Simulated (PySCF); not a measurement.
Run report: C3H10GeO2, NMR shielding calculation

C3H10GeO2, computed with GIAO HF/def2-SVPD NMR shielding, non-relativistic, gas phase (PySCF 2.14.0).

Some settings of this run were made unusual or wrong on purpose. The geometry comes from this level: GFN2-xTB. Figures and captions count atoms from 1; the log counts them from 0 in places.

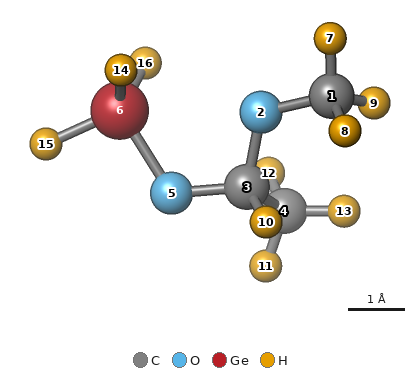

The input geometry (ball-and-stick view, seen at a tilt; atoms are numbered from 1 in the order of the input). Sticks mark near contacts.

Input file:
```
{"job": {"kind": "nmr", "xc": "HF", "basis": "def2-SVPD", "pop": true, "scf": {"conv": 1e-15, "max_cycle": 88}}, "charge": 0, "multiplicity": 1}
C     -1.320604    -1.334814     0.810585
O     -0.226921    -0.767492     0.134706
C      0.132791     0.546928     0.512112
C     -0.840719     1.591125    -0.029168
O      1.397008     0.755655     0.010960
Ge     2.016113    -0.423183    -1.158811
H     -1.365419    -2.376081     0.498490
H     -1.177577    -1.282839     1.895907
H     -2.259605    -0.837765     0.547425
H      0.167165     0.610800     1.617319
H     -0.440843     2.578494     0.180126
H     -0.927807     1.462249    -1.105514
H     -1.818075     1.493558     0.435197
H      2.283483    -1.748676    -0.517272
H      3.283139     0.283600    -1.514111
H      1.090273    -0.542614    -2.329361
```

The first line tells a small driver script what to run in PySCF; the rest is the geometry in Å.

Command:
```bash
OMP_NUM_THREADS=1 python <driver script> task.json out
```

The program's output:
```
final grid: 122800 points
cycle   1  E = -2343.9273188703  dE =  3.103e-01  |g| = 7.487e-01  |ddm| = 5.088e+00
cycle   2  E = -2344.0280314925  dE = -1.007e-01  |g| = 4.291e-01  |ddm| = 2.203e+00
cycle   3  E = -2344.0610330655  dE = -3.300e-02  |g| = 7.419e-02  |ddm| = 9.986e-01
cycle   4  E = -2344.0626463398  dE = -1.613e-03  |g| = 1.796e-02  |ddm| = 1.961e-01
cycle   5  E = -2344.0627384317  dE = -9.209e-05  |g| = 4.602e-03  |ddm| = 4.493e-02
cycle   6  E = -2344.0627445957  dE = -6.164e-06  |g| = 1.304e-03  |ddm| = 1.375e-02
cycle   7  E = -2344.0627451817  dE = -5.860e-07  |g| = 4.304e-04  |ddm| = 5.022e-03
cycle   8  E = -2344.0627452455  dE = -6.387e-08  |g| = 1.014e-04  |ddm| = 1.312e-03
cycle   9  E = -2344.0627452502  dE = -4.625e-09  |g| = 3.170e-05  |ddm| = 3.555e-04
cycle  10  E = -2344.0627452506  dE = -3.965e-10  |g| = 8.024e-06  |ddm| = 9.650e-05
cycle  11  E = -2344.0627452506  dE = -2.819e-11  |g| = 2.187e-06  |ddm| = 3.596e-05
cycle  12  E = -2344.0627452506  dE =  0.000e+00  |g| = 7.643e-07  |ddm| = 9.658e-06
cycle  13  E = -2344.0627452506  dE = -3.638e-12  |g| = 2.309e-07  |ddm| = 2.750e-06
cycle  14  E = -2344.0627452506  dE =  9.095e-13  |g| = 6.397e-08  |ddm| = 7.124e-07
cycle  15  E = -2344.0627452506  dE =  1.819e-12  |g| = 2.953e-08  |ddm| = 1.863e-07
cycle  16  E = -2344.0627452506  dE =  2.728e-12  |g| = 1.236e-08  |ddm| = 5.701e-08
cycle  17  E = -2344.0627452506  dE =  1.364e-12  |g| = 8.140e-09  |ddm| = 1.778e-08
cycle  18  E = -2344.0627452506  dE = -6.366e-12  |g| = 6.421e-09  |ddm| = 8.435e-09
cycle  19  E = -2344.0627452506  dE =  8.640e-12  |g| = 5.919e-09  |ddm| = 8.214e-09
cycle  20  E = -2344.0627452506  dE =  9.095e-13  |g| = 5.442e-09  |ddm| = 7.619e-09
cycle  21  E = -2344.0627452506  dE = -1.091e-11  |g| = 6.100e-09  |ddm| = 9.639e-09
cycle  22  E = -2344.0627452506  dE =  3.638e-12  |g| = 6.134e-09  |ddm| = 7.281e-09
cycle  23  E = -2344.0627452506  dE = -1.364e-12  |g| = 4.687e-09  |ddm| = 1.388e-08
cycle  24  E = -2344.0627452506  dE = -4.547e-13  |g| = 3.010e-09  |ddm| = 4.848e-09
cycle  25  E = -2344.0627452506  dE =  1.819e-12  |g| = 2.472e-09  |ddm| = 2.253e-09
cycle  26  E = -2344.0627452506  dE = -3.638e-12  |g| = 2.174e-09  |ddm| = 1.520e-09
cycle  27  E = -2344.0627452506  dE =  3.638e-12  |g| = 1.956e-09  |ddm| = 1.207e-09
cycle  28  E = -2344.0627452506  dE =  3.183e-12  |g| = 1.764e-09  |ddm| = 1.161e-09
cycle  29  E = -2344.0627452506  dE = -4.547e-12  |g| = 1.586e-09  |ddm| = 1.157e-09
cycle  30  E = -2344.0627452506  dE =  3.638e-12  |g| = 1.359e-09  |ddm| = 1.178e-09
cycle  31  E = -2344.0627452506  dE = -6.821e-12  |g| = 1.085e-09  |ddm| = 1.535e-09
cycle  32  E = -2344.0627452506  dE =  2.728e-12  |g| = 9.201e-10  |ddm| = 1.028e-09
cycle  33  E = -2344.0627452506  dE =  4.547e-12  |g| = 8.064e-10  |ddm| = 6.537e-10
cycle  34  E = -2344.0627452506  dE =  4.547e-13  |g| = 7.081e-10  |ddm| = 5.731e-10
cycle  35  E = -2344.0627452506  dE = -4.093e-12  |g| = 6.188e-10  |ddm| = 4.901e-10
cycle  36  E = -2344.0627452506  dE =  2.274e-12  |g| = 5.369e-10  |ddm| = 4.276e-10
cycle  37  E = -2344.0627452506  dE =  2.274e-12  |g| = 4.621e-10  |ddm| = 3.966e-10
cycle  38  E = -2344.0627452506  dE = -1.819e-12  |g| = 3.943e-10  |ddm| = 4.222e-10
cycle  39  E = -2344.0627452506  dE =  0.000e+00  |g| = 3.361e-10  |ddm| = 3.713e-10
converged SCF energy = -2344.0627452506

GIAO shielding tensors (ppm)
atom      isotropic    diamagn.    paramagn.     s11        s22        s33       span
  0 C      151.250     248.187     -96.937    126.229    131.660    195.861     69.632
  1 O      304.375     399.068     -94.693    252.152    306.506    354.466    102.314
  2 C      112.696     237.175    -124.479     99.146    103.442    135.501     36.355
  3 C      178.714     251.856     -73.143    167.934    171.249    196.958     29.024
  4 O      310.162     364.055     -53.893    243.231    318.514    368.742    125.511
  5 Ge    1709.753    2749.064   -1039.311   1632.372   1685.285   1811.602    179.231
  6 H       28.730      31.899      -3.169     24.238     26.576     35.376     11.138
  7 H       29.237      29.771      -0.534     25.306     26.633     35.773     10.467
  8 H       29.121      31.770      -2.649     24.402     27.642     35.319     10.917
  9 H       27.872      31.876      -4.004     24.918     26.750     31.947      7.029
 10 H       31.017      26.851       4.166     26.838     28.901     37.312     10.475
 11 H       31.216      30.120       1.095     27.454     30.350     35.843      8.389
 12 H       31.061      28.399       2.663     26.347     29.838     36.999     10.652
 13 H       27.778      31.670      -3.892     20.678     24.089     38.567     17.889
 14 H       28.156      29.918      -1.762     21.091     23.340     40.036     18.945
 15 H       27.770      31.809      -4.039     20.758     24.480     38.072     17.313
```

Outcome:

```csv
quantity,value
outcome,converged
total energy,−2344.062745 hartree
HOMO,−11.07 eV
LUMO,2.25 eV
dipole moment,2.29 D
"isotropic shielding, C",112.7 to 178.7 ppm
"isotropic shielding, O",304.4 to 310.2 ppm
"isotropic shielding, Ge",1709.8 ppm
"isotropic shielding, H",27.8 to 31.2 ppm
hardware,"1 CPU thread, shared host"
wall time,29 s
peak memory,0.88 GiB
```

What went wrong:

Some settings of this run were drawn to be unusual or wrong. It converged; results that depend on the unusual settings are not reference values. Spin–orbit coupling is left out, which matters for the heavy atoms.

Hardware used: one thread of Arm Neoverse V2. The machine was shared with other jobs.
